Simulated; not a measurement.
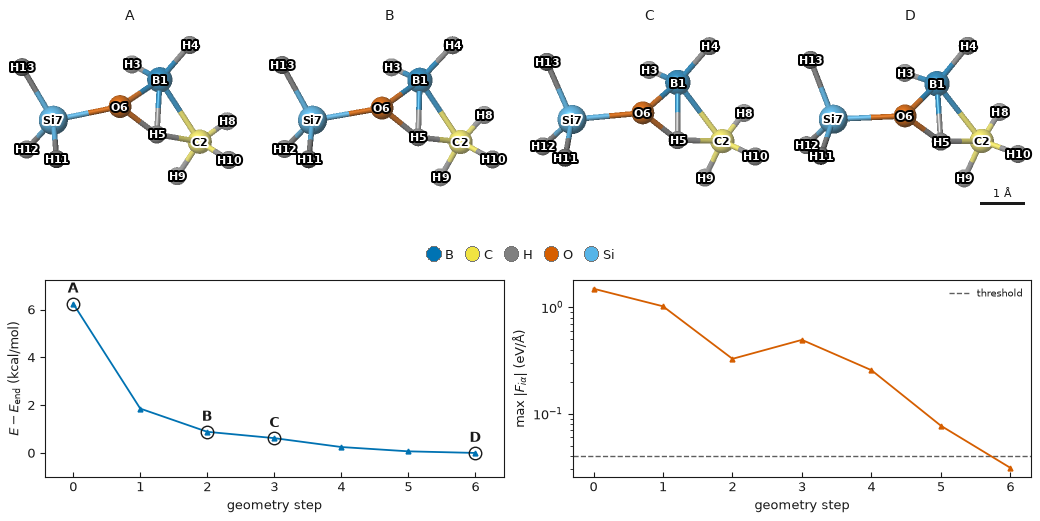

Frames of a constrained relaxation of CH9BOSi, marked on the history of the run. The picture is a ball-and-stick view, seen at a tilt.

The reaction that was planned forms B1–O6, C2–H5 and breaks B1–C2, H5–O6 (atoms numbered from 1 in input order).

The calculation used an electronic-structure code, RKS PBE0-D4/def2-SVP.

Input
```yaml
crystal:
  periodic: [false, false, false]
  atoms:
    - {symbol: B, position_ang: [-0.451000, -0.718400, 0.724300]}
    - {symbol: C, position_ang: [-0.889000, 0.895100, 1.288100]}
    - {symbol: H, position_ang: [-1.333200, -1.184200, 0.093900]}
    - {symbol: H, position_ang: [-0.035400, -1.370200, 1.615900]}
    - {symbol: H, position_ang: [0.097700, 0.496800, 0.428500]}
    - {symbol: O, position_ang: [0.758800, -0.334400, -0.215200]}
    - {symbol: Si, position_ang: [1.166200, -0.362300, -1.769900]}
    - {symbol: H, position_ang: [-1.696000, 0.585200, 1.948100]}
    - {symbol: H, position_ang: [-1.336300, 1.579000, 0.565900]}
    - {symbol: H, position_ang: [-0.183500, 1.438100, 1.918400]}
    - {symbol: H, position_ang: [2.342300, 0.508400, -1.791300]}
    - {symbol: H, position_ang: [0.099900, 0.196300, -2.612500]}
    - {symbol: H, position_ang: [1.459600, -1.729400, -2.194200]}
basis:
  gaussian: {orbitals: def2-SVP}
hamiltonian: {xc: pbe0, dispersion: d4}
relax: {f_tol: 0.04, max_steps: 150, escape_saddle: false, constraints: [{distance: [0, 5]}, {distance: [1, 4]}, {distance: [0, 1]}, {distance: [4, 5]}]}
```

Command:
```bash
dft run in.yaml --threads 4 --pin off --events-out ev --progress --plain --max-ram 9574MiB
```

Q: What happens along the run?

A: The energy falls by 6.25 kcal/mol in 6 geometry steps. The largest force component left free by the constraints goes from 1.5 to 0.031 eV/Å. The atom that moves furthest after the best rigid fit is H11 (0.38 Å). By element the largest moves are H 0.38 Å, O 0.28 Å, B 0.13 Å, C 0.05 Å, Si 0.03 Å. Some distances before and after: O6–Si7 1.607 → 1.679 Å, B1–H5 1.366 → 1.427 Å, B1–H3 1.180 → 1.216 Å, B1–H4 1.180 → 1.210 Å. Bond angles that change, for instance: B1–O6–Si7 139.9° → 124.3°, B1–C2–H8 96.7° → 87.8°, H5–C2–H8 146.5° → 140.1°. From step 0 to 2: H11 moves most (0.19 Å), energy −5.36 kcal/mol. From step 2 to 3: H13 moves most (0.13 Å), energy −0.26 kcal/mol. From step 3 to 6: H3 moves most (0.16 Å), energy −0.62 kcal/mol.

```tsv
step	E − E(0), kcal/mol	largest force component, eV/Å
0	0.00	1.4925
1	-4.39	1.0205
2	-5.36	0.3279
3	-5.63	0.4938
4	-6.00	0.2565
5	-6.18	0.0772
6	-6.25	0.0310
```

A run of the PBE0-D4/def2-SVP calculation behind this (13 atoms in its input) took 19 s of wall time on 4 threads of Arm Neoverse N1. The host was shared with other jobs. The program was a development build.
